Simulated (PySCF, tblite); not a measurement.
# C₄H₁₁P: changes of charge

Wanted: changes of charge for C₄H₁₁P (`C=P(C)(C)C`).

Programs: tblite 0.8.0 and PySCF 2.14.0, with routines of our own; each step states its level. All values are computed. Atoms count from 0.

## (1) The starting structure

16 atoms, charge 0, multiplicity 1; geometry from: start built from the parent or by distance geometry.

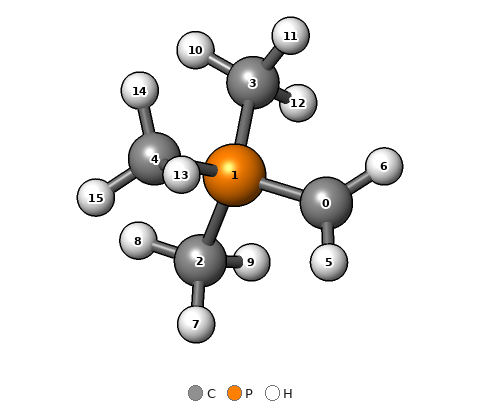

The starting geometry (carbon grey, phosphorus orange, hydrogen white).

## (2) Geometry optimisation with GFN2-xTB

The job: settings as JSON, then the geometry in Å.

```
{"job": {"kind": "relax", "xc": "GFN2-xTB", "basis": "xTB"}, "charge": 0, "multiplicity": 1}
C     -0.772700    -0.141700     1.552700
P     -0.019100    -0.026700     0.106500
C     -0.240400     1.658800    -0.492200
C     -0.856000    -1.121700    -1.023700
C      1.761300    -0.383900     0.287900
H     -0.458600     0.528500     2.348300
H     -1.604000    -0.818700     1.701900
H      0.128600     2.431200     0.231000
H      0.279700     1.711500    -1.462400
H     -1.359500     1.748100    -0.639200
H     -0.353100    -1.283500    -1.975600
H     -0.951800    -2.122500    -0.507200
H     -1.904200    -0.738300    -1.112300
H      2.009400    -0.544300     1.336300
H      1.938600    -1.315400    -0.245800
H      2.386600     0.436300    -0.128900
```

Run with:

```bash
OMP_NUM_THREADS=1 python redox_run.py task.json out
```

One launch serves the whole session: the jobs run in the order shown.

The program printed:

```text
step      E/eV     max force
  0    -451.45417    2.432
  1    -451.68729    1.208
  2    -451.79759    0.769
  3    -451.86582    0.811
  4    -451.94205    0.540
  5    -451.96965    0.499
  6    -451.99143    0.473
  7    -452.01827    0.469
  8    -452.04585    0.525
  9    -452.07181    0.595
 10    -452.09533    0.578
 11    -452.12567    0.569
 12    -452.16414    0.647
 13    -452.20399    0.636
 14    -452.24453    0.365
 15    -452.25699    0.250
 16    -452.26383    0.282
 17    -452.27054    0.276
 18    -452.27759    0.232
 19    -452.28576    0.259
 20    -452.29279    0.273
 21    -452.30250    0.253
 22    -452.31181    0.230
 23    -452.31999    0.262
 24    -452.32696    0.207
 25    -452.33147    0.200
 26    -452.33547    0.204
 27    -452.33862    0.128
 28    -452.34075    0.102
 29    -452.34264    0.112
 30    -452.34485    0.130
 31    -452.34731    0.200
 32    -452.34937    0.082
 33    -452.35112    0.135
 34    -452.35256    0.109
 35    -452.35398    0.114
 36    -452.35535    0.124
 37    -452.35712    0.113
 38    -452.35852    0.120
 39    -452.36029    0.113
 40    -452.36143    0.070
 41    -452.36193    0.047
 42    -452.36218    0.045
 43    -452.36248    0.048
 44    -452.36281    0.050
 45    -452.36315    0.046
 46    -452.36349    0.062
 47    -452.36390    0.065
 48    -452.36445    0.069
 49    -452.36515    0.071
 50    -452.36584    0.063
 51    -452.36632    0.047
 52    -452.36666    0.048
 53    -452.36698    0.070
 54    -452.36734    0.070
 55    -452.36769    0.046
 56    -452.36803    0.048
 57    -452.36836    0.041
 58    -452.36871    0.061
 59    -452.36907    0.058
 60    -452.36940    0.044
 61    -452.36977    0.049
 62    -452.37033    0.070
 63    -452.37133    0.115
 64    -452.37291    0.167
 65    -452.37504    0.182
 66    -452.37743    0.144
 67    -452.37608    0.212
 68    -452.38008    0.106
 69    -452.38092    0.086
 70    -452.38338    0.101
 71    -452.38528    0.120
 72    -452.38716    0.134
 73    -452.38787    0.134
 74    -452.38898    0.085
 75    -452.38950    0.061
 76    -452.39026    0.053
 77    -452.39113    0.065
 78    -452.39212    0.075
 79    -452.39308    0.080
 80    -452.39387    0.078
 81    -452.39465    0.095
 82    -452.39508    0.120
 83    -452.39637    0.070
 84    -452.39728    0.058
 85    -452.39786    0.070
 86    -452.39803    0.047
 87    -452.39825    0.051
 88    -452.39896    0.079
 89    -452.39933    0.064
 90    -452.39963    0.032
 91    -452.39975    0.030
 92    -452.39987    0.030
 93    -452.39998    0.035
 94    -452.40013    0.030
 95    -452.40031    0.032
 96    -452.40057    0.045
 97    -452.40099    0.052
 98    -452.40157    0.070
 99    -452.40211    0.058
100    -452.40246    0.043
101    -452.40269    0.043
102    -452.40289    0.046
103    -452.40314    0.044
104    -452.40339    0.036
105    -452.40358    0.038
106    -452.40371    0.041
107    -452.40382    0.039
108    -452.40391    0.027
109    -452.40398    0.021
110    -452.40402    0.016
111    -452.40405    0.019
112    -452.40410    0.019
113    -452.40416    0.018
114    -452.40423    0.021
115    -452.40431    0.018
116    -452.40435    0.017
117    -452.40438    0.009
```

Step by step: (not every step is listed)

```
step  energy from step 0 (eV)  largest force (eV/Å)
   0                   0.0000                2.4316
   1                  -0.2331                1.2078
   2                  -0.3434                0.7686
   3                  -0.4117                0.8115
   4                  -0.4879                0.5402
   5                  -0.5155                0.4986
   6                  -0.5373                0.4730
   7                  -0.5641                0.4695
   8                  -0.5917                0.5252
  18                  -0.8234                0.2317
  28                  -0.8866                0.1021
  38                  -0.9044                0.1202
  48                  -0.9103                0.0687
  58                  -0.9145                0.0607
  68                  -0.9259                0.1059
  78                  -0.9380                0.0746
  88                  -0.9448                0.0795
  98                  -0.9474                0.0698
 108                  -0.9497                0.0274
 112                  -0.9499                0.0193
 113                  -0.9500                0.0177
 114                  -0.9501                0.0206
 115                  -0.9501                0.0180
 116                  -0.9502                0.0171
 117                  -0.9502                0.0093
```

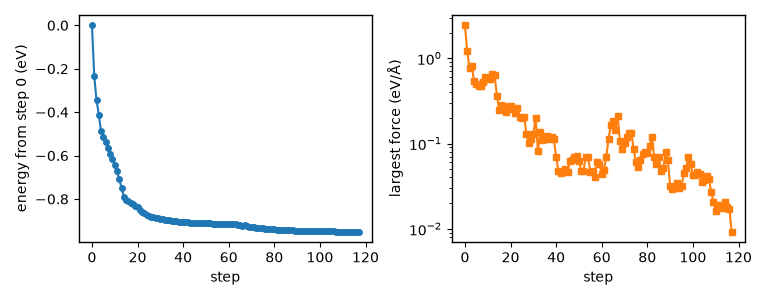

Energy and largest force along the relaxation.

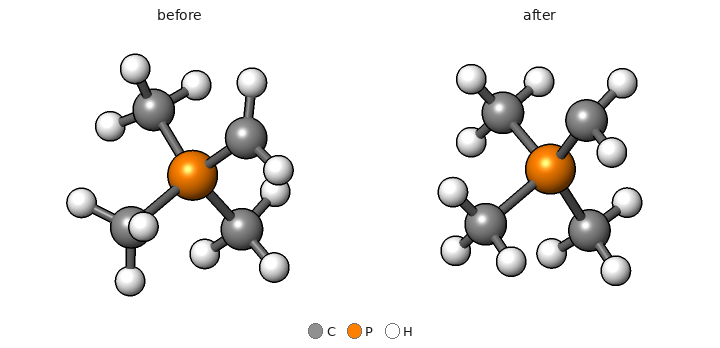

The geometry before (left) and after (right).

Distances of close pairs at the start and the end, largest changes first:

```
  bond  before (Å)  after (Å)  change (Å)
 P1–C2       1.802      1.886      +0.084
 C0–P1       1.635      1.703      +0.068
 C2–H9       1.132      1.090      -0.042
C3–H11       1.130      1.088      -0.042
 P1–C3       1.782      1.824      +0.042
C3–H12       1.120      1.089      -0.031
 C2–H7       1.121      1.090      -0.031
C4–H15       1.112      1.088      -0.024
```

The end geometry stands in the next job.

## (3) Harmonic vibrations with GFN2-xTB

The job: settings as JSON, then the geometry in Å.

```
{"job": {"kind": "ir", "xc": "GFN2-xTB", "basis": "xTB"}, "charge": 0, "multiplicity": 1}
C     -0.785383    -0.581133     1.761813
P     -0.146904    -0.031394     0.282313
C     -0.199824     1.662365    -0.545992
C     -0.809024    -1.075348    -1.059111
C      1.650570    -0.340010     0.281033
H     -0.349380    -0.040686     2.600785
H     -1.871345    -0.501268     1.772958
H      0.266767     2.386290     0.122137
H      0.308892     1.678919    -1.506979
H     -1.243408     1.944362    -0.684346
H     -0.290916    -0.886324    -1.997301
H     -0.688225    -2.114888    -0.761210
H     -1.869971    -0.864837    -1.182010
H      2.120474     0.305966     1.020450
H      1.808022    -1.376899     0.570614
H      2.084459    -0.147226    -0.697976
```

The program printed:

```text
mode    cm-1     km/mol
  1      98.2      0.51
  2     145.1      0.46
  3     181.4      0.68
  4     203.0      4.60
  5     229.2      0.87
  6     254.9      2.12
  7     263.1      3.31
  8     295.9      1.35
  9     348.2     22.41
 10     610.2     62.92
 11     706.3     31.16
 12     734.7      1.14
 13     750.9     41.76
 14     757.5      3.81
 15     775.3     29.19
 16     788.8     56.15
 17     866.1     36.70
 18     873.8     36.03
 19     883.6    103.91
 20     946.1     75.80
 21    1024.6    240.01
 22    1302.8      3.53
 23    1305.5      7.79
 24    1311.3      2.81
 25    1401.7      1.31
 26    1414.7      1.18
 27    1425.3      0.36
 28    1433.0      1.51
 29    1439.1      2.69
 30    1440.3      2.70
 31    1453.2      1.85
 32    2955.9     65.60
 33    2966.9     65.94
 34    2993.3      7.17
 35    2995.1      8.64
 36    2999.4      1.87
 37    3000.5      2.29
 38    3006.0      6.55
 39    3007.3     25.20
 40    3010.5     42.50
 41    3014.8      0.59
 42    3018.9     30.93
ZPE 350.699  H(298)-E 375.955  G(298)-E 267.647 kJ/mol  S 363.27 J/(mol K)
```

Which atoms move in the most intense modes:

```
cm⁻¹  km/mol                                  atoms
 610    62.9                       C2 49 %, P1 12 %
 789    56.1              H8 26 %, C0 15 %, C2 11 %
 884   103.9                     H14 21 %, H11 21 %
 946    75.8     H5 28 %, H6 28 %, P1 15 %, C0 11 %
1025   240.0                       P1 40 %, C0 30 %
2956    65.6                       H5 53 %, H6 42 %
2967    65.9                       H6 50 %, H5 39 %
3010    42.5  H13 22 %, H12 16 %, H8 14 %, H15 13 %
```

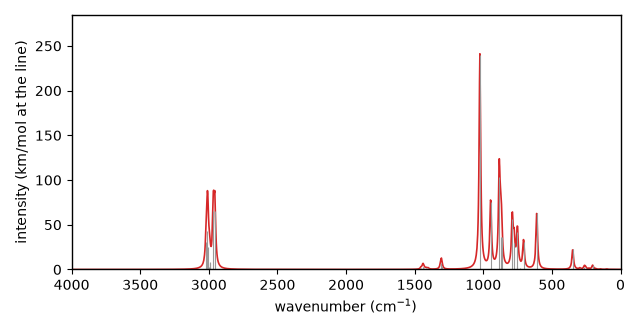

The infrared spectrum from these modes, unscaled. Lines are broadened to a width of 14 cm⁻¹ (Lorentzian).

## (4) Relaxing the molecule at PBE0-D3(BJ)/def2-SVP

The job, as its differences from that of step 3:

```diff
@@ -1,2 +1,2 @@
-{"job": {"kind": "ir", "xc": "GFN2-xTB", "basis": "xTB"}, "charge": 0, "multiplicity": 1}
+{"job": {"xc": "PBE0", "basis": "def2-SVP", "d3": "d3bj", "grid": 1, "kind": "geom"}, "charge": 0, "multiplicity": 1}
 C     -0.785383    -0.581133     1.761813
```

The program printed:

```text
step   0  E = -499.81213021  max force = 0.014580
step   1  E = -499.81606493  max force = 0.003616
step   2  E = -499.81644606  max force = 0.002626
step   3  E = -499.81659109  max force = 0.001584
step   4  E = -499.81660574  max force = 0.000634
step   5  E = -499.81660763  max force = 0.000331
optimisation converged
```

It took 39 s on 1 thread of Arm Neoverse V1, shared host; peak memory 0.57 GiB.

The steps of the relaxation:

```
step  energy from step 0 (eV)  largest force component (eV/Å)
   0                   0.0000                          0.7497
   1                  -0.1071                          0.1859
   2                  -0.1174                          0.1350
   3                  -0.1214                          0.0815
   4                  -0.1218                          0.0326
   5                  -0.1218                          0.0170
```

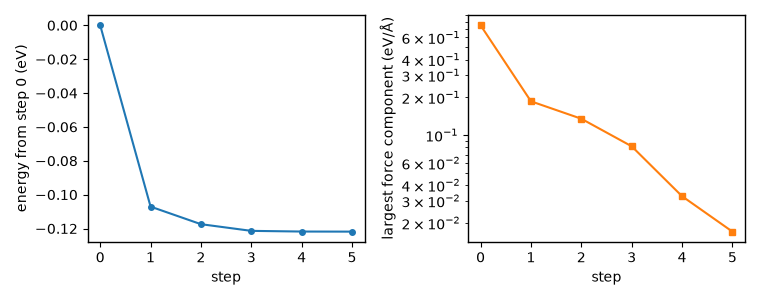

Energy and force, step by step.

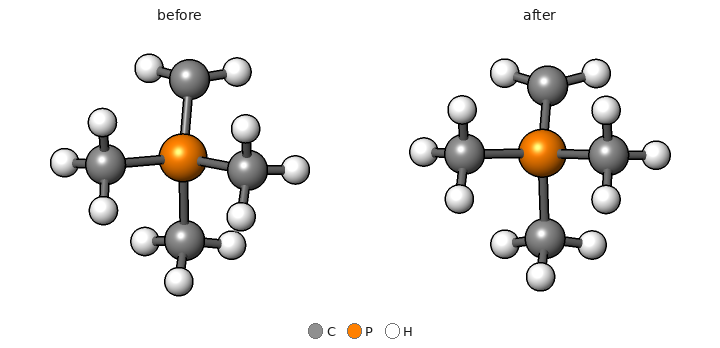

Before and after, at one scale.

Distances of close pairs at the start and the end, largest changes first:

```
  bond  before (Å)  after (Å)  change (Å)
 P1–C2       1.886      1.856      -0.031
 C0–P1       1.703      1.673      -0.029
 C2–H8       1.087      1.102      +0.015
C4–H13       1.089      1.100      +0.012
C3–H12       1.089      1.100      +0.012
C4–H15       1.088      1.099      +0.011
C3–H10       1.088      1.100      +0.011
 C2–H9       1.090      1.100      +0.011
```

The end geometry stands in the next job.

```
                         at the end point                value
  point group (found at 0.08 Å tolerance)                   Cs
rotational constants (GHz, main isotopes)  3.642, 3.534, 3.270
                        dipole moment (D)                 3.09
```

## (5) Harmonic vibrations (C4H11P): PBE0-D3(BJ)/def2-SVP

The job: settings as JSON, then the geometry in Å.

```
{"job": {"xc": "PBE0", "basis": "def2-SVP", "d3": "d3bj", "grid": 2, "kind": "hessian"}, "charge": 0, "multiplicity": 1}
C     -0.943253    -0.175273     1.697081
P     -0.137416    -0.014638     0.239539
C     -0.048036     1.586181    -0.694430
C     -0.839772    -1.132100    -1.013413
C      1.624482    -0.432650     0.420650
H     -0.470588     0.251506     2.586109
H     -2.036450    -0.185166     1.673469
H      0.423003     2.341136    -0.046958
H      0.517022     1.510977    -1.637582
H     -1.073976     1.920515    -0.910385
H     -0.348694    -1.009298    -1.989480
H     -0.739454    -2.167501    -0.661612
H     -1.910713    -0.904287    -1.121363
H      2.067982     0.241457     1.168571
H      1.708499    -1.463847     0.788618
H      2.167509    -0.318365    -0.528535
```

The program printed:

```text
coarse grid: 12792 points
cycle   1  E = -499.6711680735  dE =  3.202e-01  |g| = 5.526e-01  |ddm| = 3.752e+00
cycle   2  E = -499.6319358090  dE =  3.923e-02  |g| = 6.512e-01  |ddm| = 2.204e+00
cycle   3  E = -499.7539297744  dE = -1.220e-01  |g| = 9.032e-02  |ddm| = 1.510e+00
cycle   4  E = -499.7561502720  dE = -2.220e-03  |g| = 1.961e-02  |ddm| = 1.483e-01
cycle   5  E = -499.7562546876  dE = -1.044e-04  |g| = 1.277e-03  |ddm| = 2.318e-02
cycle   6  E = -499.7562550224  dE = -3.348e-07  |g| = 7.333e-04  |ddm| = 3.469e-03
final grid: 115856 points
cycle   7  E = -499.8165828507  dE = -2.531e-05  |g| = 8.005e-03  |ddm| = 2.829e-02
cycle   8  E = -499.8165806035  dE =  2.247e-06  |g| = 8.568e-03  |ddm| = 1.915e-02
cycle   9  E = -499.8165996527  dE = -1.905e-05  |g| = 3.276e-04  |ddm| = 1.008e-02
cycle  10  E = -499.8165996773  dE = -2.453e-08  |g| = 1.625e-04  |ddm| = 8.287e-04
cycle  11  E = -499.8165996845  dE = -7.277e-09  |g| = 1.942e-05  |ddm| = 2.188e-04
cycle  12  E = -499.8165996846  dE = -1.023e-10  |g| = 6.022e-06  |ddm| = 3.847e-05
cycle  13  E = -499.8165996846  dE = -7.617e-12  |g| = 1.507e-06  |ddm| = 9.337e-06
converged SCF energy = -499.8165996846

mode    cm-1
  1     156.7
  2     177.6
  3     203.7
  4     213.2
  5     214.0
  6     283.0
  7     284.2
  8     311.1
  9     359.2
 10     438.6
 11     632.5
 12     693.0
 13     744.7
 14     764.4
 15     766.6
 16     824.8
 17     908.2
 18     917.6
 19     938.9
 20     950.2
 21    1048.1
 22    1275.7
 23    1289.6
 24    1304.7
 25    1354.8
 26    1415.6
 27    1424.0
 28    1428.2
 29    1431.5
 30    1433.6
 31    1447.5
 32    3046.5
 33    3069.0
 34    3069.4
 35    3160.9
 36    3162.7
 37    3172.0
 38    3179.6
 39    3179.8
 40    3196.6
 41    3197.1
 42    3269.0
ZPE 360.901  H(298)-E 385.751  G(298)-E 278.867 kJ/mol  S 358.49 J/(mol K)
```

It took 6.7 min on 1 thread of Arm Neoverse V1, shared host; peak memory 1.9 GiB.

Zero-point energy 360.90 kJ/mol (xTB gave 350.70).

## (6) Single point (C₄H₁₁P): wB97X-D3(BJ)/ma-def2-TZVP

Geometry: PBE0-D3(BJ)/def2-SVP.

The job, as its differences from that of step 5:

```diff
@@ -1,2 +1,2 @@
-{"job": {"xc": "PBE0", "basis": "def2-SVP", "d3": "d3bj", "grid": 2, "kind": "hessian"}, "charge": 0, "multiplicity": 1}
+{"job": {"kind": "sp", "xc": "wB97X", "basis": "ma-def2-TZVP", "d3": "d3bj", "grid": 2}, "charge": 0, "multiplicity": 1}
 C     -0.943253    -0.175273     1.697081
```

The program printed:

```text
coarse grid: 12792 points
cycle   1  E = -500.5234939293  dE =  5.345e-01  |g| = 4.325e-01  |ddm| = 2.643e+00
cycle   2  E = -500.5478036475  dE = -2.431e-02  |g| = 3.338e-01  |ddm| = 7.695e-01
cycle   3  E = -500.5747708551  dE = -2.697e-02  |g| = 4.121e-02  |ddm| = 3.272e-01
cycle   4  E = -500.5752899736  dE = -5.191e-04  |g| = 1.781e-02  |ddm| = 5.716e-02
cycle   5  E = -500.5753745279  dE = -8.455e-05  |g| = 2.731e-03  |ddm| = 1.771e-02
cycle   6  E = -500.5753786421  dE = -4.114e-06  |g| = 6.555e-04  |ddm| = 7.437e-03
final grid: 115856 points
cycle   7  E = -500.5630216547  dE = -4.491e-05  |g| = 3.167e-03  |ddm| = 5.137e-02
cycle   8  E = -500.5630232741  dE = -1.619e-06  |g| = 2.072e-03  |ddm| = 5.877e-03
cycle   9  E = -500.5630241680  dE = -8.939e-07  |g| = 1.827e-04  |ddm| = 1.591e-03
cycle  10  E = -500.5630241895  dE = -2.147e-08  |g| = 6.929e-05  |ddm| = 7.773e-04
cycle  11  E = -500.5630241919  dE = -2.394e-09  |g| = 3.045e-05  |ddm| = 1.805e-04
converged SCF energy = -500.5630241919
```

It took 22 s on 1 thread of Arm Neoverse V1, shared host; peak memory 1 GiB.

Orbitals, density, ELF and potential are computed afterwards from the orbital file.

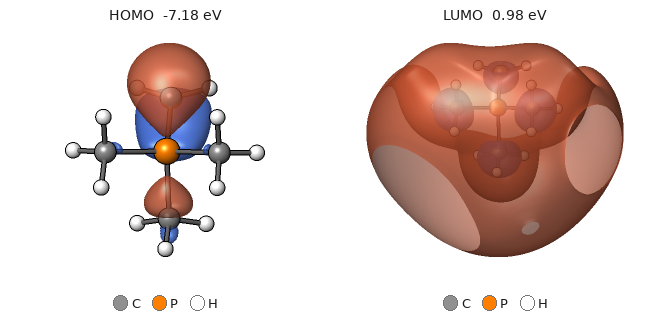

Frontier orbitals at wB97X/ma-def2-TZVP; each surface holds 70 % of the orbital's density, blue and red mark the sign. The LUMO is diffuse and is cut off by the edge of the grid.

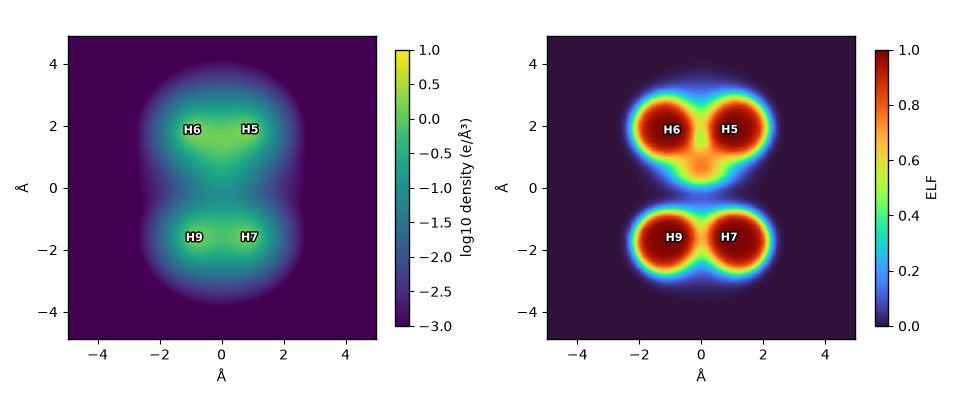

Density (left) and ELF (right) in a plane through or near 4 of the atoms.

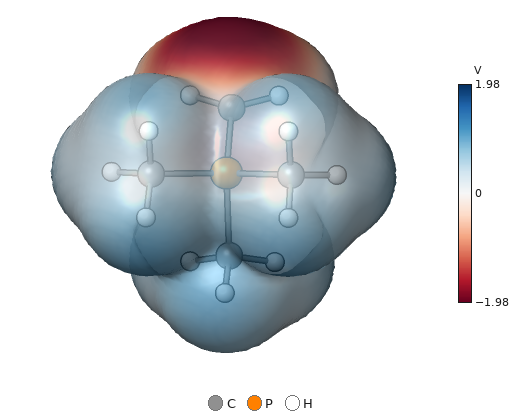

The potential that a unit positive charge feels on the 0.002 e/bohr³ surface, from -1.98 V near C0 to 1.13 V near H15.

## (7) Single point (C₄H₁₁P+ (doublet)): wB97X-D3(BJ)/ma-def2-TZVP

Geometry: PBE0-D3(BJ)/def2-SVP, that of another charge or spin state.

The job, as its differences from that of step 6:

```diff
@@ -1,2 +1,2 @@
-{"job": {"kind": "sp", "xc": "wB97X", "basis": "ma-def2-TZVP", "d3": "d3bj", "grid": 2}, "charge": 0, "multiplicity": 1}
+{"job": {"kind": "sp", "xc": "wB97X", "basis": "ma-def2-TZVP", "d3": "d3bj", "grid": 2}, "charge": 1, "multiplicity": 2}
 C     -0.943253    -0.175273     1.697081
```

The program printed:

```text
final grid: 115856 points
cycle   1  E = -500.2876459798  dE = -3.932e-02  |g| = 2.198e-01  |ddm| = 4.897e-01
cycle   2  E = -500.3007932706  dE = -1.315e-02  |g| = 1.485e-01  |ddm| = 2.482e-01
cycle   3  E = -500.3120946222  dE = -1.130e-02  |g| = 1.229e-02  |ddm| = 1.065e-01
cycle   4  E = -500.3122424650  dE = -1.478e-04  |g| = 6.001e-03  |ddm| = 1.443e-02
cycle   5  E = -500.3122979109  dE = -5.545e-05  |g| = 1.434e-03  |ddm| = 1.187e-02
cycle   6  E = -500.3123035603  dE = -5.649e-06  |g| = 5.998e-04  |ddm| = 3.878e-03
cycle   7  E = -500.3123041155  dE = -5.552e-07  |g| = 2.532e-04  |ddm| = 1.134e-03
cycle   8  E = -500.3123042441  dE = -1.286e-07  |g| = 8.505e-05  |ddm| = 6.354e-04
cycle   9  E = -500.3123042598  dE = -1.567e-08  |g| = 2.806e-05  |ddm| = 2.289e-04
cycle  10  E = -500.3123042614  dE = -1.644e-09  |g| = 8.615e-06  |ddm| = 7.875e-05
converged SCF energy = -500.3123042614
```

Wall time 29 s (1 thread of Arm Neoverse V1, shared host); peak memory 1.3 GiB.

[end of part 1 of 2]
